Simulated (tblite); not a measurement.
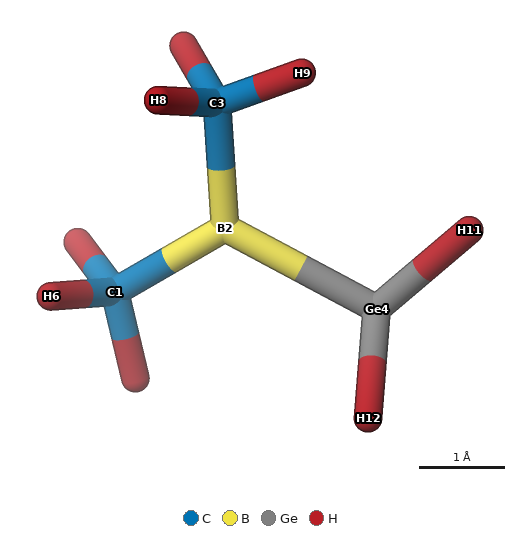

Fig. 1: The structure as given in the input (stick view, seen at a tilt; atoms are numbered from 1 in the order of the input). Sticks mark near contacts. Bond lengths as drawn: B–C 1.58 to 1.59 Å, B–Ge 2.03 Å, C–H 1.10 to 1.12 Å and Ge–H 1.54 to 1.56 Å.

Run report: C2H8BGe (charge −1), geometry relaxation

The run: geometry relaxation of C2H8BGe, charge −1, SMILES C[B](C)[GeH2-]. Method and program: GFN2-xTB geometry optimisation, gas phase (tblite 0.8.0).

**What the program printed**
```
step      E/eV     max force
  0    -316.48523    2.727
  1    -316.70340    1.802
  2    -316.92533    1.210
  3    -316.99014    0.988
  4    -317.04188    0.456
  5    -317.05588    0.342
  6    -317.08336    0.558
  7    -317.09567    0.526
  8    -317.10678    0.316
  9    -317.11467    0.233
 10    -317.11999    0.158
 11    -317.12326    0.201
 12    -317.12644    0.154
 13    -317.12973    0.160
 14    -317.13341    0.178
 15    -317.13754    0.199
 16    -317.14140    0.174
 17    -317.14443    0.175
 18    -317.14713    0.156
 19    -317.15014    0.181
 20    -317.15329    0.183
 21    -317.15588    0.148
 22    -317.15803    0.118
 23    -317.16028    0.140
 24    -317.16271    0.126
 25    -317.16492    0.160
 26    -317.16675    0.159
 27    -317.16863    0.148
 28    -317.17113    0.216
 29    -317.17467    0.231
 30    -317.17855    0.159
 31    -317.18135    0.095
 32    -317.18287    0.099
 33    -317.18397    0.104
 34    -317.18510    0.076
 35    -317.18599    0.076
 36    -317.18664    0.071
 37    -317.18729    0.070
 38    -317.18820    0.080
 39    -317.18938    0.080
 40    -317.19053    0.069
 41    -317.19125    0.062
 42    -317.19173    0.058
 43    -317.19227    0.057
 44    -317.19293    0.053
 45    -317.19345    0.039
 46    -317.19370    0.026
 47    -317.19377    0.016
 48    -317.19381    0.016
 49    -317.19387    0.022
 50    -317.19394    0.034
 51    -317.19401    0.035
 52    -317.19410    0.026
 53    -317.19423    0.030
 54    -317.19442    0.039
 55    -317.19467    0.054
 56    -317.19492    0.053
 57    -317.19506    0.028
 58    -317.19511    0.013
 59    -317.19513    0.014
 60    -317.19516    0.015
 61    -317.19518    0.012
 62    -317.19519    0.009
 63    -317.19520    0.007
 64    -317.19520    0.008
 65    -317.19521    0.006
 66    -317.19521    0.002
 67    -317.06203    1.208
 68    -317.15397    0.656
 69    -317.18751    0.420
 70    -317.19175    0.248
 71    -317.19445    0.114
 72    -317.19469    0.075
 73    -317.19491    0.027
 74    -317.19496    0.024
 75    -317.19504    0.022
 76    -317.19506    0.012
 77    -317.19507    0.011
 78    -317.19508    0.010
 79    -317.19509    0.006
 80    -317.19509    0.004
 81    -317.19509    0.004
 82    -317.19509    0.008
 83    -317.19510    0.009
 84    -317.19510    0.007
 85    -317.19511    0.007
 86    -317.19511    0.009
 87    -317.19512    0.010
 88    -317.19513    0.011
 89    -317.19513    0.006
 90    -317.19514    0.006
 91    -317.19514    0.009
 92    -317.19515    0.016
 93    -317.19517    0.019
 94    -317.19519    0.014
 95    -317.19520    0.010
 96    -317.19520    0.008
 97    -317.19521    0.016
 98    -317.19522    0.021
 99    -317.19524    0.018
100    -317.19525    0.010
101    -317.19526    0.007
102    -317.19526    0.011
103    -317.19528    0.016
104    -317.19529    0.017
105    -317.19532    0.016
106    -317.19534    0.016
107    -317.19537    0.021
108    -317.19541    0.026
109    -317.19544    0.021
110    -317.19546    0.009
111    -317.19546    0.006
112    -317.19547    0.009
113    -317.19548    0.011
114    -317.19548    0.009
115    -317.19549    0.007
116    -317.19550    0.006
117    -317.19550    0.006
118    -317.19551    0.006
119    -317.19551    0.004
120    -317.19551    0.005
121    -317.19552    0.008
122    -317.19553    0.012
123    -317.19554    0.012
124    -317.19555    0.010
125    -317.19556    0.008
126    -317.19556    0.007
127    -317.19557    0.007
128    -317.19557    0.005
129    -317.19558    0.005
130    -317.19558    0.008
131    -317.19559    0.010
132    -317.19560    0.009
133    -317.19560    0.005
134    -317.19560    0.004
135    -317.19560    0.004
136    -317.19561    0.004
137    -317.19561    0.005
138    -317.19561    0.004
139    -317.19561    0.004
140    -317.19561    0.003
```

**Trajectory as extended XYZ (Å, eV, eV/Å), 12 frames, from step=0 to step=140**
```
12
Properties=species:S:1:pos:R:3:forces:R:3 step=0 energy=-316.48523
C    -0.7830   -1.4261   -0.0253   -0.4410   0.2040  -0.1630
B     0.0075   -0.0514   -0.1256    2.4380   0.0370   1.2220
C    -0.7390    1.3209    0.0888   -0.6410   0.2160  -0.6030
Ge    2.0002   -0.0670   -0.4910   -1.2730  -1.3800  -1.6270
H    -0.1077   -2.2825   -0.1797   -0.4800   0.1690   0.0610
H    -1.2609   -1.5136    0.9766    0.1400  -0.1540  -0.6500
H    -1.5845   -1.4351   -0.8033    0.2710  -0.4080   0.5250
H    -1.2043    1.3531    1.0980    0.1680   0.1420  -0.6100
H    -0.0321    2.1676   -0.0084   -0.6030  -0.2540   0.0660
H    -1.5445    1.4248   -0.6804    0.1670   0.4110   0.5650
H     2.5338    1.3778   -0.5170    0.1960   0.5260   0.9410
H     2.7158   -0.8692    0.6413    0.0590   0.4910   0.2730
12
Properties=species:S:1:pos:R:3:forces:R:3 step=12 energy=-317.12644
C    -0.7644   -1.3903    0.0050   -0.0340  -0.0610  -0.0090
B     0.1246   -0.0505   -0.0489   -0.0580  -0.0260   0.1400
C    -0.7296    1.3025    0.0746   -0.0360   0.0630  -0.0280
Ge    2.0204   -0.1676   -0.7387    0.0600   0.0430   0.0060
H    -0.1705   -2.2925   -0.1603    0.0260  -0.0180   0.0030
H    -1.2841   -1.5384    0.9581    0.0400   0.1360   0.0180
H    -1.5473   -1.3931   -0.7644    0.0130   0.0630  -0.0090
H    -1.2163    1.3809    1.0538    0.0300  -0.0970  -0.0030
H    -0.1109    2.1954   -0.0287    0.0400   0.0240  -0.0320
H    -1.5346    1.3934   -0.6654   -0.0050  -0.0960  -0.0420
H     2.5176    1.3239   -0.3112   -0.0220   0.0400   0.0560
H     2.6963   -0.7644    0.6001   -0.0540  -0.0710  -0.1010
12
Properties=species:S:1:pos:R:3:forces:R:3 step=25 energy=-317.16492
C    -0.7510   -1.3605    0.0313    0.0110  -0.0120   0.0020
B     0.1667   -0.0487   -0.0505    0.0420   0.0180  -0.0080
C    -0.7315    1.2736    0.0496    0.0290  -0.0120  -0.0090
Ge    2.0538   -0.0580   -0.7787   -0.1560  -0.0110   0.0330
H    -0.2144   -2.3010   -0.0991    0.0610  -0.0450  -0.0180
H    -1.2771   -1.4274    0.9871   -0.0090   0.0200   0.0640
H    -1.5287   -1.3237   -0.7386   -0.0380  -0.0570  -0.0510
H    -1.2193    1.3378    1.0275   -0.0070   0.0070   0.0010
H    -0.1622    2.1941   -0.0833   -0.0080   0.0490  -0.0270
H    -1.5342    1.2691   -0.6962   -0.0350   0.0620  -0.0160
H     2.5028    1.3521   -0.1062    0.0600  -0.0460   0.0690
H     2.6962   -0.9079    0.4310    0.0500   0.0270  -0.0390
12
Properties=species:S:1:pos:R:3:forces:R:3 step=38 energy=-317.18820
C    -0.7483   -1.3563    0.0464    0.0070  -0.0510   0.0050
B     0.1556   -0.0295   -0.0335   -0.0760  -0.0260   0.0000
C    -0.7609    1.2857    0.0152   -0.0180   0.0530  -0.0200
Ge    2.0173    0.0285   -0.7500   -0.0070  -0.0040  -0.0100
H    -0.1834   -2.2870   -0.0486    0.0190   0.0000   0.0170
H    -1.2686   -1.3949    1.0111    0.0170  -0.0310  -0.0530
H    -1.5310   -1.3835   -0.7248    0.0510   0.0420   0.0410
H    -1.2391    1.3655    0.9981    0.0070   0.0520  -0.0350
H    -0.1999    2.2082   -0.1470    0.0080   0.0310   0.0350
H    -1.5748    1.2784   -0.7226    0.0190  -0.0490   0.0260
H     2.5698    1.2771    0.0944    0.0050   0.0170   0.0020
H     2.7644   -0.9929    0.2351   -0.0310  -0.0340  -0.0070
12
Properties=species:S:1:pos:R:3:forces:R:3 step=50 energy=-317.19394
C    -0.7323   -1.3620    0.0586    0.0050   0.0100   0.0000
B     0.1435   -0.0170   -0.0069   -0.0070   0.0320  -0.0080
C    -0.7711    1.3036    0.0175   -0.0130   0.0040  -0.0040
Ge    1.9934    0.0442   -0.7464    0.0040  -0.0100  -0.0030
H    -0.1391   -2.2737   -0.0427    0.0080  -0.0050   0.0010
H    -1.2674   -1.4351    1.0109    0.0010   0.0030   0.0100
H    -1.4997   -1.3912   -0.7247    0.0000   0.0000  -0.0090
H    -1.2622    1.4235    0.9890    0.0070  -0.0090   0.0030
H    -0.2036    2.2197   -0.1645   -0.0080  -0.0080   0.0090
H    -1.5753    1.2721   -0.7285   -0.0020  -0.0080  -0.0020
H     2.5865    1.2540    0.1279    0.0130  -0.0070   0.0000
H     2.7283   -1.0389    0.1838   -0.0060  -0.0020   0.0040
12
Properties=species:S:1:pos:R:3:forces:R:3 step=63 energy=-317.19520
C    -0.7174   -1.3509    0.0589    0.0020   0.0010   0.0000
B     0.1447    0.0024   -0.0125    0.0020  -0.0030  -0.0030
C    -0.7875    1.3097    0.0156    0.0000   0.0030   0.0020
Ge    1.9975    0.0397   -0.7498    0.0000  -0.0060   0.0030
H    -0.1125   -2.2560   -0.0351   -0.0020   0.0020  -0.0010
H    -1.2547   -1.4253    1.0104    0.0000   0.0030  -0.0050
H    -1.4809   -1.3924   -0.7281    0.0020  -0.0050   0.0050
H    -1.2750    1.4150    0.9903   -0.0050   0.0000   0.0040
H    -0.2382    2.2368   -0.1639    0.0040   0.0040  -0.0010
H    -1.5943    1.2660   -0.7268   -0.0010  -0.0030  -0.0010
H     2.6272    1.2240    0.1332   -0.0010   0.0030   0.0010
H     2.6921   -1.0698    0.1817   -0.0010   0.0010  -0.0030
12
Properties=species:S:1:pos:R:3:forces:R:3 step=76 energy=-317.19506
C    -0.7232   -1.3519    0.0405    0.0030   0.0000   0.0010
B     0.1420   -0.0011   -0.0166   -0.0090   0.0010  -0.0080
C    -0.7835    1.3090    0.0358    0.0020   0.0010   0.0010
Ge    1.9971    0.0387   -0.7584   -0.0090   0.0020  -0.0020
H    -0.1227   -2.2529    0.1865   -0.0020  -0.0040   0.0030
H    -1.4793   -1.3322    0.8329    0.0040  -0.0040   0.0010
H    -1.2690   -1.4875   -0.9007    0.0020   0.0010   0.0010
H    -1.0270    1.5425    1.0775    0.0000   0.0050   0.0010
H    -0.2921    2.1946   -0.3733   -0.0030   0.0060   0.0050
H    -1.7434    1.1973   -0.4853    0.0060  -0.0020  -0.0050
H     2.5986    1.2584    0.1000   -0.0010  -0.0010   0.0020
H     2.7001   -1.0320    0.2109    0.0050  -0.0050   0.0020
12
Properties=species:S:1:pos:R:3:forces:R:3 step=89 energy=-317.19513
C    -0.7225   -1.3522    0.0422   -0.0010  -0.0010  -0.0010
B     0.1405   -0.0003   -0.0174    0.0060   0.0000   0.0010
C    -0.7833    1.3111    0.0356   -0.0030  -0.0010  -0.0010
Ge    1.9957    0.0383   -0.7601   -0.0050   0.0010   0.0010
H    -0.1193   -2.2516    0.1872   -0.0030  -0.0020   0.0020
H    -1.4776   -1.3353    0.8356    0.0030   0.0010   0.0020
H    -1.2690   -1.4890   -0.8984    0.0000   0.0000  -0.0010
H    -1.0332    1.5424    1.0763    0.0020  -0.0020  -0.0010
H    -0.2901    2.1982   -0.3684    0.0000  -0.0010   0.0040
H    -1.7399    1.2004   -0.4917    0.0000   0.0010  -0.0040
H     2.5954    1.2559    0.1015    0.0050   0.0020   0.0000
H     2.7010   -1.0350    0.2074   -0.0040   0.0020  -0.0020
12
Properties=species:S:1:pos:R:3:forces:R:3 step=101 energy=-317.19526
C    -0.7205   -1.3528    0.0476    0.0020   0.0030  -0.0020
B     0.1397    0.0012   -0.0176   -0.0010   0.0030   0.0060
C    -0.7843    1.3128    0.0336   -0.0010   0.0000   0.0000
Ge    1.9925    0.0434   -0.7639   -0.0010  -0.0040  -0.0010
H    -0.1141   -2.2506    0.1901   -0.0010   0.0020   0.0000
H    -1.4705   -1.3377    0.8458    0.0030   0.0050  -0.0020
H    -1.2720   -1.4927   -0.8897   -0.0030   0.0020   0.0000
H    -1.0572    1.5328    1.0710    0.0010  -0.0060   0.0020
H    -0.2810    2.2036   -0.3492   -0.0040   0.0010   0.0000
H    -1.7290    1.2101   -0.5161    0.0020  -0.0040  -0.0040
H     2.5997    1.2528    0.1045   -0.0010  -0.0020  -0.0010
H     2.6943   -1.0400    0.1937    0.0050   0.0010   0.0010
12
Properties=species:S:1:pos:R:3:forces:R:3 step=114 energy=-317.19548
C    -0.7175   -1.3476    0.0574    0.0010  -0.0010   0.0010
B     0.1433    0.0059   -0.0164   -0.0060  -0.0060   0.0030
C    -0.7873    1.3131    0.0304    0.0050  -0.0050   0.0000
Ge    1.9913    0.0455   -0.7715    0.0040   0.0020   0.0000
H    -0.1107   -2.2459    0.1948    0.0000   0.0010  -0.0020
H    -1.4563   -1.3288    0.8659   -0.0010  -0.0010   0.0000
H    -1.2825   -1.4895   -0.8715    0.0020   0.0040   0.0000
H    -1.1127    1.5007    1.0587   -0.0030   0.0020   0.0080
H    -0.2753    2.2182   -0.3042    0.0020   0.0040  -0.0020
H    -1.7027    1.2169   -0.5673   -0.0030   0.0010  -0.0060
H     2.6112    1.2432    0.1029   -0.0010   0.0000  -0.0060
H     2.6969   -1.0490    0.1706    0.0000   0.0000   0.0020
12
Properties=species:S:1:pos:R:3:forces:R:3 step=127 energy=-317.19557
C    -0.7175   -1.3467    0.0622   -0.0010  -0.0020  -0.0020
B     0.1442    0.0060   -0.0109    0.0060   0.0000  -0.0010
C    -0.7868    1.3129    0.0317   -0.0020  -0.0010   0.0010
Ge    1.9890    0.0423   -0.7738   -0.0030  -0.0010  -0.0010
H    -0.1112   -2.2462    0.1925    0.0000  -0.0020   0.0010
H    -1.4544   -1.3319    0.8726    0.0020   0.0020   0.0000
H    -1.2848   -1.4822   -0.8662   -0.0030  -0.0030  -0.0010
H    -1.1356    1.4911    1.0543    0.0000   0.0010   0.0030
H    -0.2698    2.2218   -0.2847    0.0000  -0.0020   0.0000
H    -1.6885    1.2194   -0.5870   -0.0020   0.0060  -0.0020
H     2.6144    1.2442    0.0898    0.0000   0.0020  -0.0010
H     2.6986   -1.0476    0.1696    0.0040   0.0000   0.0030
12
Properties=species:S:1:pos:R:3:forces:R:3 step=140 energy=-317.19561
C    -0.7185   -1.3476    0.0628    0.0010   0.0000   0.0000
B     0.1437    0.0052   -0.0096   -0.0010  -0.0010  -0.0020
C    -0.7868    1.3131    0.0322    0.0000   0.0000   0.0010
Ge    1.9874    0.0392   -0.7739    0.0020   0.0000   0.0010
H    -0.1121   -2.2474    0.1908    0.0000   0.0000   0.0020
H    -1.4528   -1.3331    0.8755    0.0010   0.0000  -0.0010
H    -1.2887   -1.4830   -0.8640   -0.0020   0.0020   0.0010
H    -1.1457    1.4856    1.0524    0.0010  -0.0010  -0.0010
H    -0.2649    2.2229   -0.2734   -0.0010  -0.0010   0.0010
H    -1.6824    1.2258   -0.5963    0.0030   0.0000   0.0010
H     2.6154    1.2467    0.0806   -0.0020   0.0000   0.0000
H     2.7029   -1.0446    0.1727   -0.0020   0.0010   0.0000
```

This output came from the following input.

**Input**
```
{"job": {"xc": "GFN2-xTB", "basis": "xTB", "kind": "relax"}, "charge": -1, "multiplicity": 1}
C     -0.783000    -1.426100    -0.025300
B      0.007500    -0.051400    -0.125600
C     -0.739000     1.320900     0.088800
Ge     2.000200    -0.067000    -0.491000
H     -0.107700    -2.282500    -0.179700
H     -1.260900    -1.513600     0.976600
H     -1.584500    -1.435100    -0.803300
H     -1.204300     1.353100     1.098000
H     -0.032100     2.167600    -0.008400
H     -1.544500     1.424800    -0.680400
H      2.533800     1.377800    -0.517000
H      2.715800    -0.869200     0.641300
```

The first line tells a small driver script what to run in tblite; the rest is the geometry in Å.

Command:
```bash
OMP_NUM_THREADS=1 python <driver script> task.json out
```

**Results in brief**

```tsv
quantity	value
outcome	converged
total energy	−317.1956 eV
hardware	1 CPU thread, shared host
peak memory	0.18 GiB
```

Run time: the GFN2-xTB geometry optimisation behind this (12 atoms in its input) took 0.28 s of wall time on one thread of Arm Neoverse V1. The machine was shared with other jobs.
